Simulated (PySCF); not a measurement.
SiH4SO3: excited-state calculation

System: SiH4SO3, SMILES O[Si](O)(O)S.
Method: TDDFT (r2SCAN)/cc-pVDZ, RKS (PySCF 2.14.0).

The geometry comes from this level: PBE0-D4/def2-TZVP.

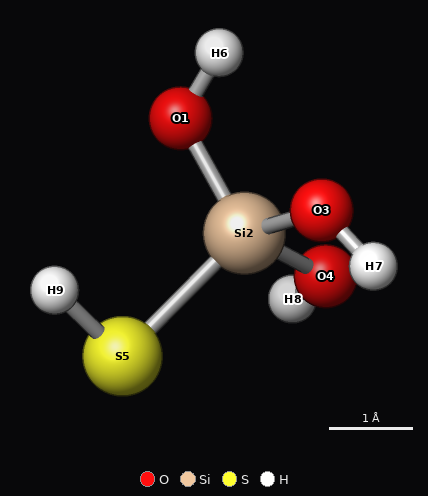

*The structure (ball-and-stick view, seen at an oblique angle; atoms are numbered from 1 in the order of the input).*

Bond lengths as drawn: H–O 0.96 Å, H–S 1.34 Å, O–Si 1.63 Å and S–Si 2.12 Å.

Input (calc.py)
```python
from pyscf import gto, dft, tdscf

molecule = gto.Mole()
molecule.atom = 'input.xyz'
molecule.basis = 'cc-pvdz'
molecule.verbose = 3
molecule.max_memory = 1860
molecule.build()

calc0 = dft.RKS(molecule)
calc0.xc = 'r2scan'
calc0.conv_tol = 1e-10
calc0.grids.level = 4
calc0.kernel()
if not calc0.converged:
    calc0 = calc0.newton().run(calc0.mo_coeff, calc0.mo_occ)

e_tot = calc0.e_tot
print('E(%s) = %.9f' % ('R2SCAN', e_tot))

td = calc0.TDDFT()
td.nstates = 2
td.kernel()
td.analyze()
roots = td.e * 27.211386
osc = td.oscillator_strength()
print('state   eV      nm      f')
for i, (w, f) in enumerate(zip(roots, osc), 1):
    print('%3d %9.4f %8.1f %9.5f' % (i, w, 1239.842 / w, f))
```

File input.xyz
```
9

O     -1.134900     1.001300    -0.500000
Si    -0.027400    -0.095500    -0.026200
O      0.925800    -0.360400    -1.322200
O     -0.619400    -1.552500     0.417400
S      0.939000     0.696200     1.691100
H     -1.375400     0.981600    -1.428900
H      1.559500    -1.077100    -1.264900
H     -1.151300    -1.586800     1.214200
H      0.972600     1.946800     1.202400
```

Machine: 1 thread of Arm Neoverse V1, 24 GiB of memory available, shared host.

Launched with:
```bash
OMP_NUM_THREADS=1 python calc.py
```

What the program printed
```
converged SCF energy = -915.778314668837
E(R2SCAN) = -915.778314669
Excitation energies (eV)
[6.95287998 7.28144972]

** Singlet excitation energies and oscillator strengths **
state   eV      nm      f
  1    6.9529    178.3   0.00302
  2    7.2814    170.3   0.01198
```

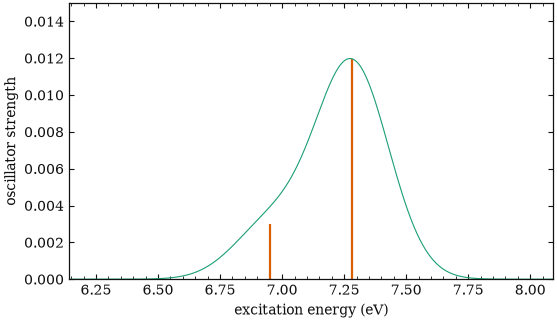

*Computed excitations as sticks (degenerate states added up, dark ones marked on the axis), with a Gaussian envelope of 0.35 eV full width at half maximum, scaled to the tallest.*

Of the 2 states the lowest lies at 6.95 eV (f = 0.003); the strongest line is at 7.28 eV, or 170 nm (f = 0.012).

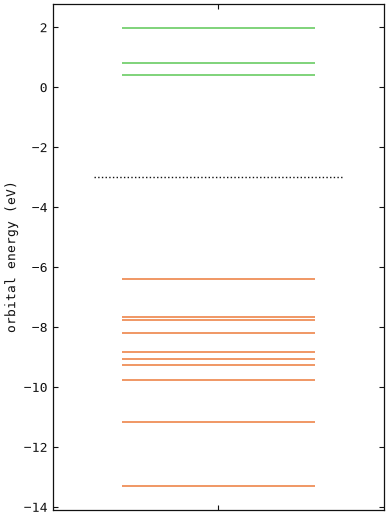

*Orbital energies near the frontier; the dotted line parts filled from empty levels, and levels within 0.02 eV of each other stand side by side.*

Highest filled −6.40 eV, lowest empty 0.43 eV, 6.83 eV apart.

Summary

| quantity | value |
| --- | --- |
| outcome | converged |
| total energy | −915.778315 hartree |
| basis functions | 98 |
| HOMO | −6.40 eV |
| LUMO | 0.43 eV |
| dipole moment | 1.01 D |
| lowest excitation | 6.95 eV |
| wall time | 5.2 min |
| peak memory | 0.87 GiB |
